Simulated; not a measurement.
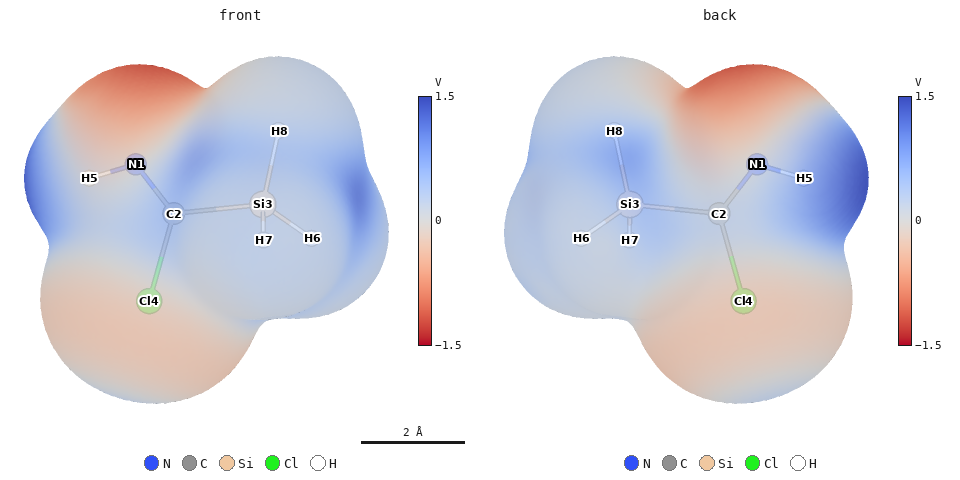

*CH$_{4}$ClNSi. The electrostatic potential painted on the density surface at 0.001 e/bohr³, seen from the front and from behind; the colour scale runs from red (negative) to blue (positive).*

Geometry: PBE0-D4/def2-TZVP.

Computed with RKS PBE0-D4/def2-TZVPP.

Input

```
crystal:
  periodic: [false, false, false]
  atoms:
    - {symbol: N, position_ang: [-0.133963, 1.454717, -0.961907]}
    - {symbol: C, position_ang: [-0.418521, 0.335375, -0.490032]}
    - {symbol: Si, position_ang: [0.653358, -0.598331, 0.760326]}
    - {symbol: Cl, position_ang: [-1.899099, -0.560559, -0.931261]}
    - {symbol: H, position_ang: [-0.820556, 1.817518, -1.623873]}
    - {symbol: H, position_ang: [1.022560, -1.900497, 0.155691]}
    - {symbol: H, position_ang: [-0.163537, -0.822565, 1.976881]}
    - {symbol: H, position_ang: [1.851856, 0.217343, 1.058375]}
basis:
  gaussian: {orbitals: def2-TZVPP}
hamiltonian: {xc: pbe0, dispersion: d4}
output: {orbitals: {seedname: orbitals}}
```

Run with:

```sh
dft run in.yaml --threads 2 --pin off --events-out ev --progress --plain --max-ram 4352MiB
```

### Describe the electrostatic potential map.

The most negative region (about −1.1 V) lies over N1, the most positive (about +1.4 V) over H5. Cl4 shows a σ-hole: about +0.2 V at the tip opposite its bond, against about −0.2 V on its flanks. N1 is a likely acceptor of a hydrogen bond.

A run of the PBE0-D4/def2-TZVPP single point behind this (8 atoms in its input) took 8.6 s of wall time on 2 threads of Intel Xeon at 2.5 GHz. The host was shared, and the program was a development build.
